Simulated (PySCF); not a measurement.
# MgH (SMILES [MgH]) at 4 levels

Wanted: a comparison of 4 runs (UBHLYP/cc-pVTZ, UBLYP/cc-pVTZ, UTPSS/cc-pVTZ, UCCSD(T)/cc-pVTZ) of MgH. The job is set up through a Python script.

The results are computed with PySCF 2.14.0.

2 further runs of the same task are left out: 2 set aside as unsound or not needed.

**1. The structure to begin with**

The species is MgH (2 atoms), meant as a doublet with charge 0. SMILES: `[MgH]`. The Mg1–H2 distance was set to 2.005 Å, away from the relaxed value.

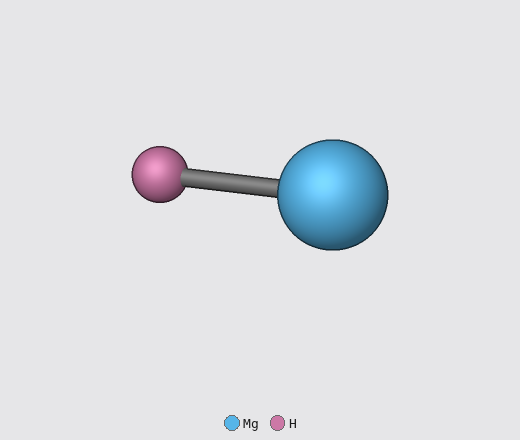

Viewed from a chosen angle; magnesium blue, hydrogen pink.

**2. The energy at UBHLYP/cc-pVTZ (run 1)**

calc.py reads:

```python
from pyscf import gto, dft

mol = gto.M(
    atom='''
Mg  -0.965455   0.316974  -0.501428
H    0.742670  -0.243830   0.385720
''',
    verbose=3,
    basis='cc-pvtz',
    max_memory=1860,
    charge=0,
    spin=1,
)

ks = dft.UKS(mol)
ks.xc = 'bhandhlyp'
ks.conv_tol = 1e-10
ks.grids.level = 5
ks.kernel()
if not ks.converged:
    ks = ks.newton().run(ks.mo_coeff, ks.mo_occ)

e_final = ks.e_tot
print('Final energy', e_final)
```

Run with:

```console
$ OMP_NUM_THREADS=1 python calc.py
```

Standard output:

```text
WARN: HOMO -0.138513657637906 >= LUMO -0.138513657637905

converged SCF energy = -200.620688880362  <S^2> = 0.76759654  2S+1 = 2.0175198
Final energy -200.62068888036188
```

It took 2.8 s on 1 thread of Arm Neoverse V2, shared host; peak memory 0.25 GiB.

**3. A single-point energy at UBLYP/cc-pVTZ (run 2)**

input.xyz reads:

```xyz
2

Mg    -0.965455     0.316974    -0.501428
H      0.742670    -0.243830     0.385720
```

job.py reads:

```python
from pyscf import gto, dft

system = gto.M(
    atom='input.xyz',
    basis='cc-pvtz',
    verbose=3,
    max_memory=1860,
    spin=1,
)

mf = dft.UKS(system)
mf.xc = 'blyp'
mf.grids.level = 5
mf.conv_tol = 1e-10
mf.kernel()
if not mf.converged:
    mf = mf.newton().run(mf.mo_coeff, mf.mo_occ)

energy = mf.e_tot
print('E(%s) = %.9f' % ('BLYP', energy))
```

Run with:

```console
$ OMP_NUM_THREADS=1 python job.py
```

Standard output:

```text
converged SCF energy = -200.62759768127  <S^2> = 0.75653953  2S+1 = 2.0065289
E(BLYP) = -200.627597681
```

It took 2.8 s on 1 thread of Arm Neoverse V2, shared host; peak memory 0.25 GiB.

Run 3 isn't shown in full; the table further down has it.

**4. The energy at UCCSD(T)/cc-pVTZ (run 4)**

calc.py reads:

```python
from pyscf import gto, cc

mol = gto.M(
    atom='''
Mg      -0.965455       0.316974      -0.501428
H        0.742670      -0.243830       0.385720
''',
    spin=1,
    max_memory=1860,
    verbose=4,
    basis='cc-pvtz',
)

mf = mol.UHF()
mf.conv_tol = 1e-10
mf.kernel()
if not mf.converged:
    mf = mf.newton().run(mf.mo_coeff, mf.mo_occ)

mycc = cc.CCSD(mf, frozen=1)
mycc.kernel()
e_t = mycc.ccsd_t()
e_final = mycc.e_tot + e_t
print('E = %.10f Eh' % e_final)
```

Run with:

```console
$ OMP_NUM_THREADS=1 python calc.py
```

Standard output:

```text
PySCF version 2.14.0

[INPUT] num. atoms = 2
[INPUT] num. electrons = 13
[INPUT] charge = 0
[INPUT] spin (= nelec alpha-beta = 2S) = 1
[INPUT] symmetry False subgroup None
[INPUT] Mole.unit = angstrom
[INPUT] Symbol           X                Y                Z      unit          X                Y                Z       unit  Magmom
[INPUT]  1 Mg    -0.965455000000   0.316974000000  -0.501428000000 AA   -1.824445535592   0.598994048608  -0.947561591188 Bohr   0.0
[INPUT]  2 H      0.742670000000  -0.243830000000   0.385720000000 AA    1.403442900931  -0.460771920953   0.728905160767 Bohr   0.0

nuclear repulsion = 3.16746109191151
number of shells = 15
number of NR pGTOs = 78
number of NR cGTOs = 48
basis = cc-pvtz
ecp = {}

[... 69 lines left out ...]
converged SCF energy = -200.148084224293  <S^2> = 0.78108043  2S+1 = 2.0308426
[... 12 lines left out ...]
Init t2, MP2 energy = -0.0475283535049504
[... 14 lines left out ...]
UCCSD converged
[... 2 lines left out ...]
E = -200.2088842803 Eh
```

It took 5.1 s on 1 thread of Arm Neoverse V2, shared host; peak memory 0.32 GiB.

**5. The series**

```
run             level  integration grid  frozen core orbitals  energy (Eh)  dipole moment (D) of the reference  HOMO energy (eV)  LUMO energy (eV)  wall time
  1    UBHLYP/cc-pVTZ                 5                     –  -200.620689                                1.98             -5.85             -1.81      2.8 s
  2     UBLYP/cc-pVTZ                 5                     –  -200.627598                                1.76             -4.15             -3.10      2.8 s
  3     UTPSS/cc-pVTZ                 5                     –  -200.642720                                1.72             -4.46             -3.22      6.6 s
  4  UCCSD(T)/cc-pVTZ                 –                     1  -200.208884                                2.12             -7.34              0.33      5.1 s
```

**6. Outcome**

| quantity | value |
| --- | --- |
| run 4: total energy | -200.20888 Eh |
| run 4: dipole moment (Hartree–Fock density) | 2.12 D |
| run 4: HOMO energy (Hartree–Fock orbitals) (highest over α and β) | -7.34 eV |
| run 4: LUMO energy (Hartree–Fock orbitals) (lowest over α and β) | 0.33 eV |
| run 4: correlation energy (1 core orbital frozen) | -60.8 mEh |
| run 4: (T) correction | -1.20 mEh |
| run 4: ⟨S²⟩ of the reference determinant | 0.781 |
| run 4: T1 diagnostic | 0.015 |

In words: Over runs 1, 2, 3 the dipole moment (its size) runs from 1.72 D (UTPSS/cc-pVTZ) to 1.98 D (UBHLYP/cc-pVTZ). Totals of different functionals can't be ranked against each other. All runs together took 17 s, the longest 6.6 s.
